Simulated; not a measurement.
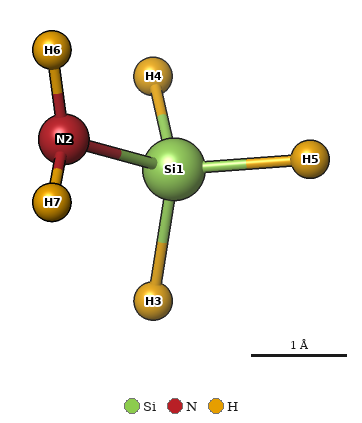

**Figure 1.** The structure (ball-and-stick view, seen at an oblique angle; atoms are numbered from 1 in the order of the input).

SiNH5: single-point calculation

The run: single-point calculation of SiNH5. Method and program: CCSDT/ANO-RCC-VDZ, RHF, sfX2C.

The geometry comes from this level: PBE0-D4/def2-TZVP.

**Input**
```yaml
crystal:
  periodic: [false, false, false]
  atoms:
    - {symbol: Si, position_ang: [-0.413010, -0.292700, -0.422350]}
    - {symbol: "N", position_ang: [0.611760, 0.348670, 0.801280]}
    - {symbol: H, position_ang: [-0.018320, -1.706330, -0.653330]}
    - {symbol: H, position_ang: [-1.813170, -0.217090, 0.068940]}
    - {symbol: H, position_ang: [-0.367930, 0.402730, -1.743970]}
    - {symbol: H, position_ang: [0.391580, 1.238230, 1.219480]}
    - {symbol: H, position_ang: [1.609100, 0.226510, 0.729930]}
basis:
  gaussian:
    orbitals: ANO-RCC-VDZ.json
    fitting:
      mean_field: def2-universal-jkfit
correlation:
  method: ccsdt
gw: {}
```

Machine: 1 thread of Arm Neoverse V2, 24 GiB of memory available, shared host.

Launch command:
```bash
dft run molecule.yaml --threads 1 --pin off --max-ram 3480MiB --events-out events.jsonl --progress --plain --runs-dir runs
```

**What the program printed**
```
Error: YAML parse error: error: line 18 column 5: missing field `n_empty_bands`
  --> <input>:18:5
   |
16 | correlation:
17 |   method: ccsdt
18 | gw: {}
   |     ^ missing field `n_empty_bands`
```

**Outcome**

- outcome: refused by the program

**Diagnosis**

Some settings of this run were drawn to be unusual or wrong (extra_key set to gw (from none)). The program refused the input: “YAML parse error: error: line 18 column 5: missing field `n_empty_bands` --> <input>:18:5 | 16 | correlation: 17 | method: ccsdt 18 | gw: {} | ^ missing field `n_empty_bands`”

Time and hardware: the run behind this (7 atoms in its input) lasted 0.02 s of wall time on one thread of Arm Neoverse V2. The machine was shared, so the time is rough. The program was a development build.
